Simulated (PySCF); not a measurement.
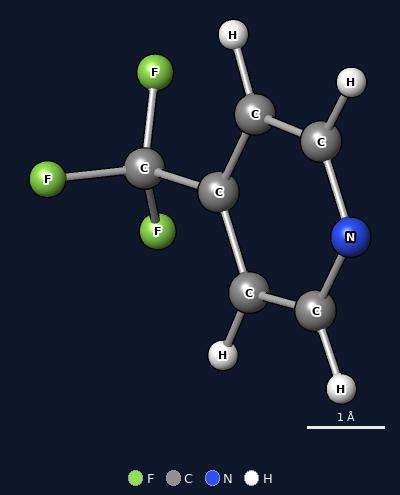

Fig. 1: The structure (ball-and-stick view, seen at a tilt). Bond lengths as drawn: C–C 1.39 to 1.51 Å, C–F 1.33 to 1.34 Å, C–H 1.09 to 1.10 Å and C–N 1.33 Å.

# Excited-state calculation of C6H4F3N

The run: excited-state calculation of C6H4F3N (4-(trifluoromethyl)pyridine), SMILES FC(F)(F)c1ccncc1. Method and program: TDDFT wB97X-D/def2-SVPD, vertical, gas phase, core orbitals frozen in the response (PySCF 2.14.0).

The geometry comes from this level: PBE0-D3(BJ)/def2-SVP. It belongs to a series of runs on one base structure; here: H on C replaced by CF3.

## Input
```
{"job": {"kind": "uv", "xc": "wB97X-D", "basis": "def2-SVPD", "dynamic": true, "nstates": 6, "ntriplets": 0}, "charge": 0, "multiplicity": 1}
F      2.480656     0.202808     1.162271
C      1.980123    -0.059204    -0.048590
F      2.436276    -1.256954    -0.417482
F      2.482006     0.846825    -0.890151
C      0.474492    -0.021109    -0.032070
C     -0.200155     1.185339    -0.202274
C     -1.592618     1.172105    -0.136137
N     -2.307013     0.071053     0.076844
C     -1.652367    -1.075476     0.232918
C     -0.262608    -1.181398     0.188271
H      0.343645     2.112944    -0.388835
H     -2.154789     2.103695    -0.266004
H     -2.263309    -1.969380     0.401733
H      0.231031    -2.146375     0.313839
```

The first line tells a small driver script what to run in PySCF; the rest is the geometry in Å.

Run on 1 CPU thread, shared host.

Launch command:
```bash
OMP_NUM_THREADS=1 python <driver script> task.json out
```

## What the program printed
```
coarse grid: 13320 points
cycle   1  E = -584.4887155974  dE =  2.117e+00  |g| = 9.349e-01  |ddm| = 8.379e+00
cycle   2  E = -584.4705248665  dE =  1.819e-02  |g| = 1.078e+00  |ddm| = 3.900e+00
cycle   3  E = -584.6591504804  dE = -1.886e-01  |g| = 7.581e-02  |ddm| = 2.386e+00
cycle   4  E = -584.6601469484  dE = -9.965e-04  |g| = 4.116e-02  |ddm| = 2.756e-01
cycle   5  E = -584.6605555081  dE = -4.086e-04  |g| = 1.181e-02  |ddm| = 1.853e-01
cycle   6  E = -584.6605900056  dE = -3.450e-05  |g| = 3.251e-03  |ddm| = 6.706e-02
cycle   7  E = -584.6605926582  dE = -2.653e-06  |g| = 8.854e-04  |ddm| = 1.467e-02
final grid: 134544 points
cycle   8  E = -584.7401015305  dE = -1.449e-04  |g| = 9.272e-03  |ddm| = 3.000e-01
cycle   9  E = -584.7401026438  dE = -1.113e-06  |g| = 9.866e-03  |ddm| = 3.732e-02
cycle  10  E = -584.7401185063  dE = -1.586e-05  |g| = 7.489e-04  |ddm| = 3.597e-02
cycle  11  E = -584.7401186122  dE = -1.058e-07  |g| = 4.769e-04  |ddm| = 3.240e-03
cycle  12  E = -584.7401186641  dE = -5.195e-08  |g| = 1.243e-04  |ddm| = 4.238e-03
cycle  13  E = -584.7401186678  dE = -3.677e-09  |g| = 3.319e-05  |ddm| = 3.964e-04
cycle  14  E = -584.7401186683  dE = -4.623e-10  |g| = 1.174e-05  |ddm| = 3.793e-04
```

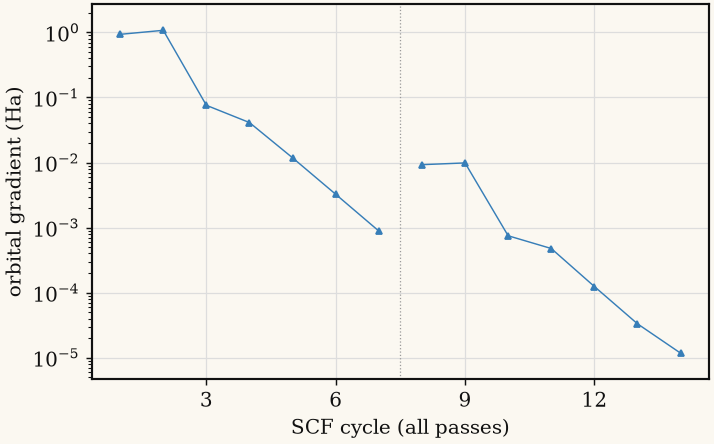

Fig. 2: Convergence of the self-consistent field: orbital gradient against the SCF cycle. The dotted line marks the change from a coarse to the final integration grid. The first 7 cycles use a coarse grid, the final grid takes over at cycle 8, and the field converges after 14 cycles in all.

```
converged SCF energy = -584.7401186683

Static polarisability (au): isotropic 75.346, principal 50.341 85.419 90.279

Singlet excitations
state   eV       nm        f      main configurations
  1   4.8194    257.3   0.00386   H->L 0.97
  2   5.3363    232.3   0.00001   H->L+1 0.99
  3   5.4933    225.7   0.05939   H-1->L 0.80, H-2->L+1 0.19
  4   6.4461    192.3   0.00666   H-1->L+1 0.60, H-2->L 0.39
  5   7.3960    167.6   0.65336   H-2->L 0.58, H-1->L+1 0.37
  6   7.4988    165.3   0.41097   H-2->L+1 0.78, H-1->L 0.18
```

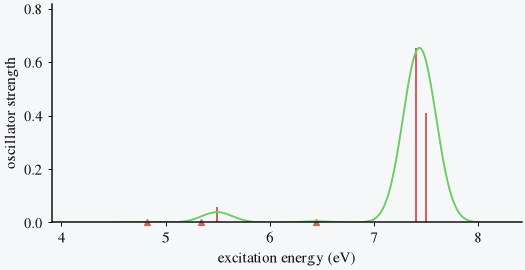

Fig. 3: Computed excitations as sticks (degenerate states added up, dark ones marked on the axis), with a Gaussian envelope of 0.35 eV full width at half maximum, scaled to the tallest. Of the 6 states the lowest lies at 4.82 eV (f = 0.004); the strongest line is at 7.40 eV, or 168 nm (f = 0.653).

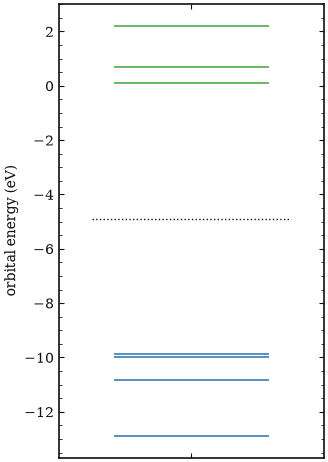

Fig. 4: Orbital energies near the frontier; the dotted line parts filled from empty levels, and levels within 0.02 eV of each other stand side by side. Highest filled −9.87 eV, lowest empty 0.10 eV, 9.97 eV apart.

## Summary

| quantity | value |
| --- | --- |
| outcome | converged |
| total energy | −584.740119 hartree |
| HOMO | −9.87 eV |
| LUMO | 0.10 eV |
| dipole moment | 0.33 D |
| mean polarisability | 75.35 a.u. |
| lowest excitation | 4.82 eV |
| wall time | 2.5 min |
| peak memory | 1.1 GiB |

Hardware: one thread of Intel Xeon at 2.5 GHz. The machine was shared with other jobs.
